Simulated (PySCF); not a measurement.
Run report: C5H10OP (charge +1), geometry relaxation

- system: C5H10OP, charge +1
- method: PBE0-D3(BJ)/def2-SVP geometry optimisation, gas phase (PySCF 2.14.0)

It belongs to a series of runs on one base structure; here: P protonated.

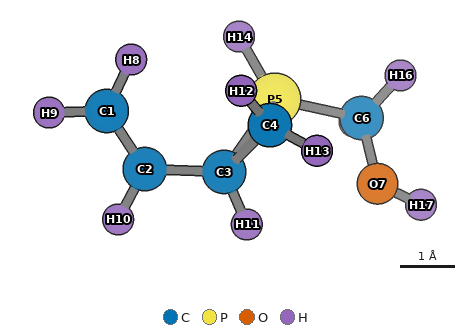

*The input geometry (ball-and-stick view, seen at a tilt; atoms are numbered from 1 in the order of the input).*

Bond lengths as drawn: C–C 1.32 to 1.54 Å, C–H 1.07 to 1.10 Å, C–O 1.40 Å, C–P 1.79 to 1.85 Å, H–O 0.97 Å and H–P 1.37 Å.

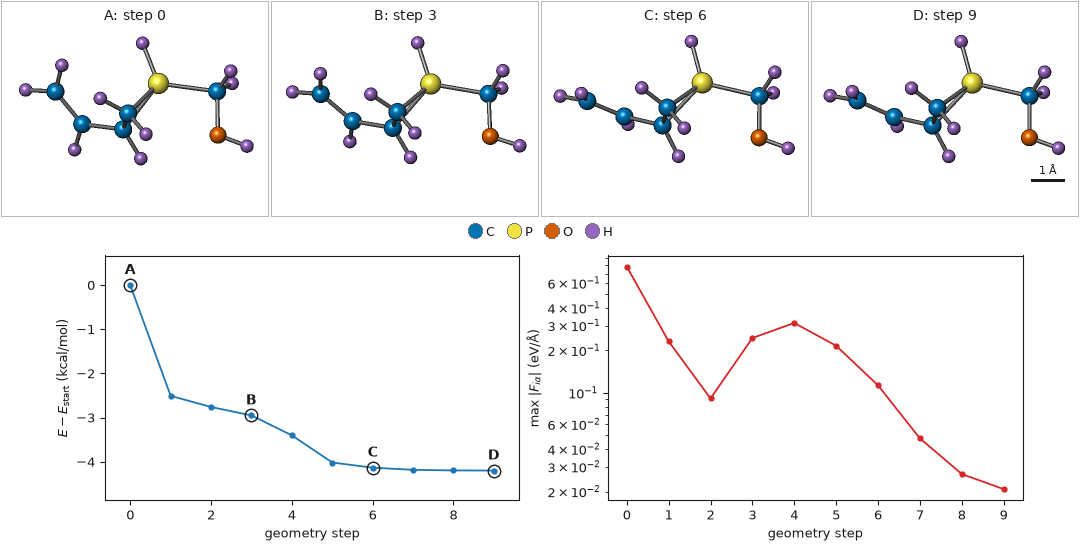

*Frames of the relaxation (ball-and-stick view, seen at a tilt) above the curves, on which the letters mark them (steps are counted from 0).*

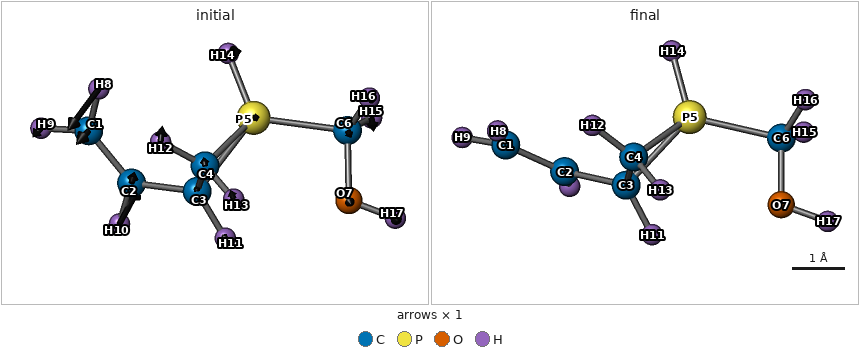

*Before (left) and after (right) the relaxation, at one scale (ball-and-stick view, seen at a tilt). The black arrows give the displacements, at true length.*

The atom that moves furthest after the best rigid fit is H8 (1.16 Å). Largest moves by element: H 1.16 Å, C 0.41 Å, O 0.19 Å, P 0.13 Å. Among the contacts that change: P5–H14 1.373 → 1.406 Å, C3–C4 1.542 → 1.518 Å, C1–H9 1.075 → 1.092 Å, C1–H8 1.080 → 1.094 Å. Among the angles that change: P5–C6–O7 99.3° → 103.2°, P5–C4–H13 117.0° → 113.8°, P5–C6–H15 110.3° → 107.5°. Over 9 geometry steps the energy falls by 4.20 kcal/mol. Largest force component: 0.78 eV/Å at the start, 0.021 eV/Å at the end. (Atoms are counted from 1 in the order of the input.)

The input and output of the run follow.

The input
```
{"job": {"xc": "PBE0", "basis": "def2-SVP", "d3": "d3bj", "grid": 1, "kind": "geom"}, "charge": 1, "multiplicity": 1}
C      2.761024     0.094881     0.683442
C      1.969815    -0.760006     0.055319
C      0.558339    -0.497149    -0.295341
C      0.082692     0.923914    -0.658096
P     -0.544459     0.319256     0.902320
C     -2.347362    -0.075714     0.912438
O     -2.466854    -0.611223    -0.370233
H      2.426848     1.067114     1.014606
H      3.789864    -0.142027     0.885404
H      2.344289    -1.723486    -0.256724
H      0.062081    -1.294551    -0.841637
H      0.828999     1.708293    -0.646585
H     -0.623203     0.993701    -1.477212
H      0.017990     0.903856     2.010101
H     -2.576420    -0.794008     1.712209
H     -2.933709     0.843865     1.058175
H     -3.356931    -0.944684    -0.538423
```

The first line tells a small driver script what to run in PySCF; the rest is the geometry in Å.

Launched with:
```bash
OMP_NUM_THREADS=1 python <driver script> task.json out
```

The program's output
```
step   0  E = -612.05803748  max force = 0.015258
step   1  E = -612.06203201  max force = 0.004511
step   2  E = -612.06243380  max force = 0.001776
step   3  E = -612.06273871  max force = 0.004758
step   4  E = -612.06345800  max force = 0.006084
step   5  E = -612.06443741  max force = 0.004195
step   6  E = -612.06462385  max force = 0.002197
step   7  E = -612.06470180  max force = 0.000926
step   8  E = -612.06472295  max force = 0.000517
step   9  E = -612.06472759  max force = 0.000404
optimisation converged
```

Trajectory as extended XYZ (Å, eV, eV/Å), 10 frames, from step=0 to step=9
```
17
Properties=species:S:1:pos:R:3:forces:R:3 step=0 energy=-16654.94752
C     2.7610    0.0949    0.6834    0.0927   0.0983   0.0071
C     1.9698   -0.7600    0.0553   -0.3090   0.0159  -0.0517
C     0.5583   -0.4971   -0.2953    0.0240   0.5942  -0.0824
C     0.0827    0.9239   -0.6581    0.1945  -0.7731   0.2122
P    -0.5445    0.3193    0.9023   -0.7846  -0.1773  -0.6781
C    -2.3474   -0.0757    0.9124    0.1702  -0.3184  -0.6922
O    -2.4668   -0.6112   -0.3702   -0.0293   0.0145  -0.0016
H     2.4268    1.0671    1.0146   -0.1349   0.5415   0.1650
H     3.7899   -0.1420    0.8854    0.6124  -0.1705   0.1353
H     2.3443   -1.7235   -0.2567    0.1719  -0.4732  -0.0998
H     0.0621   -1.2946   -0.8416   -0.3286  -0.1814  -0.0930
H     0.8290    1.7083   -0.6466    0.3281   0.3521   0.1198
H    -0.6232    0.9937   -1.4772   -0.4139   0.0001  -0.2143
H     0.0180    0.9039    2.0101    0.3623   0.2670   0.7456
H    -2.5764   -0.7940    1.7122    0.0697  -0.0567   0.2627
H    -2.9337    0.8439    1.0582    0.0297   0.2363   0.1605
H    -3.3569   -0.9447   -0.5384   -0.0552   0.0308   0.1049
17
Properties=species:S:1:pos:R:3:forces:R:3 step=1 energy=-16655.05622
C     2.8320    0.2655    0.5690    0.0528   0.0785   0.0138
C     2.0148   -0.6234    0.0023   -0.0126  -0.0930  -0.0408
C     0.5869   -0.3967   -0.3421   -0.1370  -0.0423  -0.0118
C     0.0166    0.9863   -0.6274    0.0901   0.0852  -0.0692
P    -0.5792    0.2707    0.8981    0.0427  -0.0774   0.1040
C    -2.3246   -0.3071    0.9368   -0.0243   0.2319   0.1378
O    -2.5640   -0.7170   -0.3608    0.0348  -0.0297  -0.0001
H     2.5196    1.2756    0.8578    0.0050   0.0034  -0.0447
H     3.8759    0.0129    0.7728   -0.0372  -0.0057  -0.0076
H     2.3900   -1.6196   -0.2547   -0.0277   0.0327   0.0510
H     0.0939   -1.1993   -0.9075    0.0668   0.0270   0.0072
H     0.7034    1.8397   -0.5577   -0.0722  -0.0116   0.0196
H    -0.7362    1.0594   -1.4233    0.0548  -0.0220   0.0437
H    -0.0221    0.7839    2.0912   -0.0864  -0.0848  -0.1025
H    -2.4025   -1.0988    1.7096    0.0314   0.0130  -0.0718
H    -2.9305    0.5642    1.2674    0.0120  -0.1038  -0.0213
H    -3.4755   -1.0242   -0.4509    0.0070  -0.0013  -0.0072
17
Properties=species:S:1:pos:R:3:forces:R:3 step=2 energy=-16655.06715
C     2.8250    0.2817    0.5390    0.0913   0.0004  -0.0536
C     2.0137   -0.6381    0.0127   -0.0423   0.0880   0.0414
C     0.5866   -0.4093   -0.3299   -0.0885  -0.0369  -0.0801
C     0.0290    0.9804   -0.6069    0.0420   0.0049   0.0204
P    -0.5801    0.2535    0.9101    0.0227  -0.0399   0.0202
C    -2.3293   -0.3000    0.9366    0.0215   0.0849   0.0654
O    -2.5564   -0.6955   -0.3679   -0.0217  -0.0273  -0.0546
H     2.5087    1.3065    0.7640    0.0045  -0.0187   0.0040
H     3.8686    0.0443    0.7564    0.0046   0.0021  -0.0033
H     2.3880   -1.6413   -0.2104   -0.0239  -0.0143   0.0842
H     0.0954   -1.2076   -0.9000    0.0223   0.0136  -0.0436
H     0.7144    1.8315   -0.5218   -0.0260   0.0049   0.0027
H    -0.7172    1.0638   -1.4052   -0.0039  -0.0129   0.0045
H    -0.0307    0.7423    2.1093   -0.0052  -0.0126   0.0085
H    -2.4135   -1.1040    1.6931    0.0045  -0.0146  -0.0064
H    -2.9366    0.5640    1.2741   -0.0056  -0.0193  -0.0042
H    -3.4671   -1.0004   -0.4722    0.0035  -0.0022  -0.0055
17
Properties=species:S:1:pos:R:3:forces:R:3 step=3 energy=-16655.07545
C     2.8814    0.2987    0.4692   -0.2408   0.0706  -0.1892
C     2.0040   -0.6220    0.0581    0.0670  -0.1214   0.0781
C     0.5771   -0.4076   -0.2968    0.2085   0.2446  -0.0639
C     0.0257    0.9855   -0.5650   -0.0593  -0.1081   0.1677
P    -0.6058    0.2335    0.9345   -0.0135   0.0785  -0.1056
C    -2.3545   -0.2986    0.9276    0.0727  -0.2447  -0.1242
O    -2.5481   -0.6725   -0.3913   -0.0710   0.0161  -0.0898
H     2.6365    1.3615    0.5622   -0.0136   0.0131   0.0740
H     3.9115    0.0207    0.6957    0.0423  -0.0282  -0.0094
H     2.3376   -1.6536   -0.0619    0.0052  -0.1409   0.1167
H     0.1041   -1.2060   -0.8774   -0.0071  -0.0182  -0.1160
H     0.6929    1.8439   -0.4502    0.0787   0.0344  -0.0161
H    -0.7060    1.0735   -1.3717   -0.1029   0.0163  -0.0558
H    -0.0838    0.6855    2.1484    0.1172   0.1033   0.1919
H    -2.4433   -1.1269    1.6528   -0.0470  -0.0486   0.0975
H    -2.9797    0.5426    1.2731   -0.0296   0.1350   0.0322
H    -3.4514   -0.9865   -0.5264   -0.0067  -0.0017   0.0119
17
Properties=species:S:1:pos:R:3:forces:R:3 step=4 energy=-16655.09502
C     2.8766    0.3143    0.4086   -0.0431  -0.0721  -0.1075
C     1.9975   -0.6394    0.0874   -0.0098   0.0907   0.0788
C     0.5781   -0.4103   -0.2832    0.1906   0.1373  -0.0794
C     0.0396    0.9907   -0.5330   -0.0815  -0.1335   0.1501
P    -0.6049    0.2198    0.9519   -0.0606   0.0581  -0.0872
C    -2.3559   -0.3033    0.9195    0.0168  -0.3129  -0.2005
O    -2.5428   -0.6523   -0.4106   -0.0133   0.0650   0.0090
H     2.6385    1.3822    0.4130   -0.0178  -0.0022   0.0253
H     3.9063    0.0505    0.6538    0.0486  -0.0027   0.0177
H     2.3129   -1.6844    0.0683   -0.0035  -0.0786   0.0837
H     0.1084   -1.1992   -0.8801   -0.0401  -0.0004  -0.1091
H     0.7056    1.8469   -0.3990    0.0787   0.0231  -0.0319
H    -0.6898    1.0932   -1.3408   -0.0885   0.0216  -0.0388
H    -0.0889    0.6437    2.1809    0.0996   0.0891   0.1427
H    -2.4536   -1.1482    1.6256   -0.0442  -0.0182   0.0833
H    -2.9841    0.5308    1.2764   -0.0205   0.1347   0.0346
H    -3.4451   -0.9633   -0.5579   -0.0113   0.0010   0.0291
17
Properties=species:S:1:pos:R:3:forces:R:3 step=5 energy=-16655.12167
C     2.9099    0.3127    0.2892    0.0761  -0.1057  -0.0010
C     1.9839   -0.6403    0.1634   -0.0220   0.1383   0.0528
C     0.5834   -0.3894   -0.2562    0.1035  -0.0308  -0.0231
C     0.0467    1.0147   -0.4735   -0.0621  -0.0618   0.0476
P    -0.6175    0.2035    0.9811   -0.0690  -0.0035   0.0227
C    -2.3663   -0.3297    0.8979   -0.0313  -0.2157  -0.1922
O    -2.5353   -0.6265   -0.4492    0.0114   0.0638   0.1243
H     2.7155    1.3669    0.0743    0.0176   0.0122   0.0012
H     3.9266    0.0553    0.5938    0.0145   0.0243  -0.0047
H     2.2344   -1.6855    0.3672   -0.0238   0.0018   0.0046
H     0.1309   -1.1632   -0.8892   -0.0595   0.0231  -0.0482
H     0.7027    1.8739   -0.3079    0.0460   0.0041  -0.0246
H    -0.6813    1.1352   -1.2831   -0.0185   0.0199   0.0018
H    -0.1200    0.5879    2.2384    0.0305   0.0437  -0.0114
H    -2.4771   -1.2008    1.5727   -0.0163   0.0288   0.0258
H    -3.0029    0.4926    1.2739    0.0144   0.0633   0.0255
H    -3.4355   -0.9356   -0.6121   -0.0114  -0.0058  -0.0009
17
Properties=species:S:1:pos:R:3:forces:R:3 step=6 energy=-16655.12675
C     2.9514    0.2930    0.2140    0.0763  -0.0870   0.0271
C     1.9755   -0.6171    0.2222    0.0016   0.0865  -0.0040
C     0.5865   -0.3644   -0.2315    0.0245  -0.0464   0.0540
C     0.0403    1.0358   -0.4373   -0.0376   0.0105  -0.0190
P    -0.6371    0.2008    0.9983   -0.0366  -0.0398   0.0160
C    -2.3802   -0.3530    0.8811   -0.0299  -0.0693  -0.1130
O    -2.5342   -0.6236   -0.4713    0.0082   0.0287   0.1068
H     2.8204    1.3190   -0.1404   -0.0510   0.0064  -0.0079
H     3.9560    0.0195    0.5445    0.0132   0.0175   0.0046
H     2.1747   -1.6381    0.5635    0.0054   0.0118  -0.0289
H     0.1490   -1.1323   -0.8846   -0.0407   0.0200  -0.0037
H     0.6865    1.9001   -0.2553    0.0353  -0.0111  -0.0015
H    -0.6843    1.1606   -1.2503    0.0134   0.0174   0.0022
H    -0.1582    0.5775    2.2669    0.0015   0.0261  -0.0396
H    -2.4957   -1.2331    1.5437   -0.0002   0.0213   0.0013
H    -3.0219    0.4642    1.2648    0.0150   0.0104   0.0115
H    -3.4307   -0.9371   -0.6476    0.0016  -0.0031  -0.0059
17
Properties=species:S:1:pos:R:3:forces:R:3 step=7 energy=-16655.12887
C     2.9457    0.2961    0.2433   -0.0225   0.0242  -0.0139
C     1.9806   -0.6240    0.2042    0.0049  -0.0305  -0.0079
C     0.5875   -0.3709   -0.2396    0.0130  -0.0211   0.0226
C     0.0428    1.0297   -0.4495   -0.0119   0.0222  -0.0152
P    -0.6336    0.2021    0.9905    0.0012  -0.0476   0.0243
C    -2.3790   -0.3520    0.8845   -0.0133   0.0393  -0.0135
O    -2.5426   -0.6311   -0.4622    0.0017   0.0001   0.0355
H     2.7805    1.3352   -0.0568    0.0410  -0.0004  -0.0018
H     3.9580    0.0308    0.5577   -0.0191   0.0061   0.0047
H     2.1938   -1.6589    0.4905   -0.0073   0.0083  -0.0115
H     0.1410   -1.1367   -0.8899   -0.0025   0.0115   0.0165
H     0.7003    1.8882   -0.2752   -0.0204  -0.0111   0.0079
H    -0.6821    1.1570   -1.2619    0.0290   0.0059  -0.0003
H    -0.1471    0.5941    2.2518   -0.0120   0.0067  -0.0323
H    -2.4956   -1.2228    1.5588    0.0079   0.0067  -0.0084
H    -3.0102    0.4754    1.2662    0.0047  -0.0183   0.0001
H    -3.4419   -0.9404   -0.6317    0.0056  -0.0020  -0.0066
17
Properties=species:S:1:pos:R:3:forces:R:3 step=8 energy=-16655.12944
C     2.9460    0.2968    0.2424    0.0095  -0.0003   0.0068
C     1.9810   -0.6237    0.2016   -0.0147  -0.0013  -0.0108
C     0.5868   -0.3721   -0.2387    0.0228   0.0068   0.0062
C     0.0424    1.0289   -0.4491   -0.0174  -0.0003  -0.0059
P    -0.6351    0.2008    0.9903    0.0065  -0.0266   0.0069
C    -2.3810   -0.3500    0.8851   -0.0014   0.0096  -0.0085
O    -2.5434   -0.6314   -0.4606   -0.0024   0.0023   0.0068
H     2.7927    1.3383   -0.0556   -0.0076  -0.0065  -0.0030
H     3.9552    0.0267    0.5613    0.0031  -0.0010  -0.0032
H     2.1954   -1.6590    0.4840    0.0007   0.0023   0.0034
H     0.1396   -1.1378   -0.8879   -0.0076   0.0030   0.0036
H     0.6990    1.8869   -0.2726   -0.0050  -0.0033   0.0095
H    -0.6793    1.1570   -1.2637    0.0127   0.0066  -0.0061
H    -0.1498    0.5959    2.2498   -0.0026   0.0134  -0.0068
H    -2.4971   -1.2203    1.5598    0.0003   0.0000   0.0010
H    -3.0123    0.4769    1.2664    0.0012  -0.0024   0.0015
H    -3.4418   -0.9422   -0.6319    0.0021  -0.0024  -0.0012
17
Properties=species:S:1:pos:R:3:forces:R:3 step=9 energy=-16655.12957
C     2.9501    0.2928    0.2328   -0.0045   0.0007  -0.0020
C     1.9803   -0.6231    0.2071    0.0005  -0.0106  -0.0033
C     0.5870   -0.3706   -0.2343    0.0207   0.0189   0.0093
C     0.0431    1.0308   -0.4434   -0.0208  -0.0104  -0.0076
P    -0.6376    0.1998    0.9930    0.0046  -0.0136  -0.0051
C    -2.3833   -0.3497    0.8837    0.0027  -0.0068  -0.0015
O    -2.5426   -0.6303   -0.4623   -0.0014   0.0047  -0.0071
H     2.7993    1.3296   -0.0816   -0.0031   0.0032   0.0016
H     3.9592    0.0232    0.5523    0.0023  -0.0030  -0.0022
H     2.1902   -1.6555    0.5028    0.0024  -0.0045   0.0043
H     0.1401   -1.1352   -0.8848   -0.0097  -0.0014  -0.0016
H     0.6982    1.8887   -0.2616    0.0067   0.0007   0.0099
H    -0.6744    1.1612   -1.2610    0.0028   0.0073  -0.0073
H    -0.1559    0.5975    2.2525    0.0008   0.0143   0.0053
H    -2.5002   -1.2206    1.5573   -0.0035  -0.0020   0.0036
H    -3.0155    0.4764    1.2648   -0.0006   0.0051   0.0007
H    -3.4396   -0.9433   -0.6364    0.0002  -0.0025   0.0029
```

Summary

| quantity | value |
| --- | --- |
| outcome | converged |
| total energy | −612.064728 hartree |
| point group | C1 |
| hardware | 1 CPU thread, shared host |
| wall time | 69 s |
| peak memory | 0.79 GiB |

Hardware used: one thread of Arm Neoverse V1. The machine was shared with other jobs.
